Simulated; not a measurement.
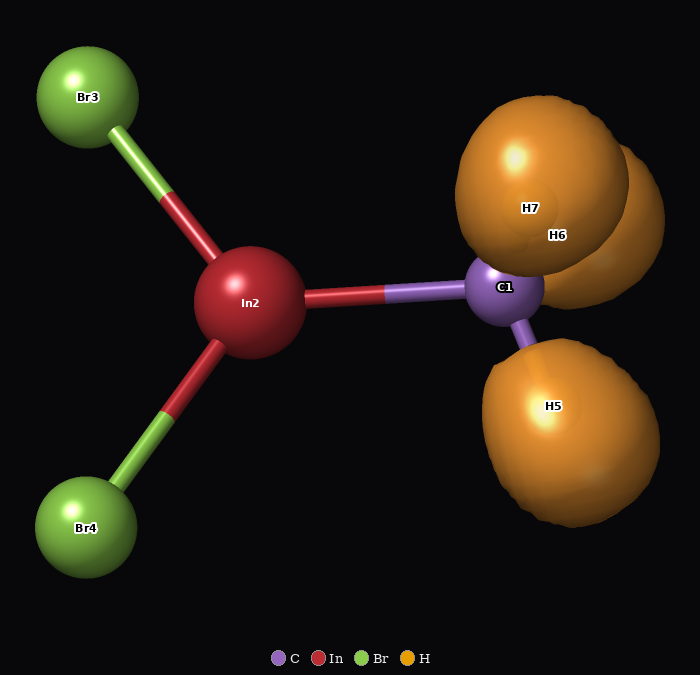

The picture shows: CH₃Br₂In (SMILES [CH3][In]([Br])[Br]). Isosurface of the electron localisation function at 0.9 (orange), seen at a tilt. Only the valence region is drawn (cores and ρ < 0.01 e/Å³ removed).

Geometry: PBE0-D4/def2-TZVP; core potentials replace the inner electrons of In.

All numbers below come from RKS PBE0-D4/def2-TZVPP.

```xyz
7

C    -0.1424    1.1422   -0.0546
In    0.1119   -0.9695    0.0519
Br    1.9506   -2.0646    1.2755
Br   -1.3876   -2.5913   -1.0424
H    -1.1758    1.3688   -0.3109
H     0.1208    1.5824    0.9060
H     0.5225    1.5321   -0.8255
```

Describe the localisation domains.

Answer. At this value the surface marks out three regions around hydrogen nuclei.

Values along some short contacts:
C–In (2.13 Å): the ELF peaks at about 0.85 in the valence shell of C, 0.6 Å from its nucleus, and is about 0.35 at the midpoint. In–Br (2.46 Å): the ELF peaks at about 0.75 in the valence shell of Br, 1.0 Å from its nucleus, and drops to about 0.15 between the two atoms.

Cost: the PBE0-D4/def2-TZVPP single point behind this (7 atoms in its input) took 1.5 s (wall time) on 4 threads of AMD EPYC 9R45. Command: `dft run in.yaml --threads 4 --pin off --events-out ev --progress --plain --max-ram 10444MiB`. The host was shared with other jobs. The program was a development build.
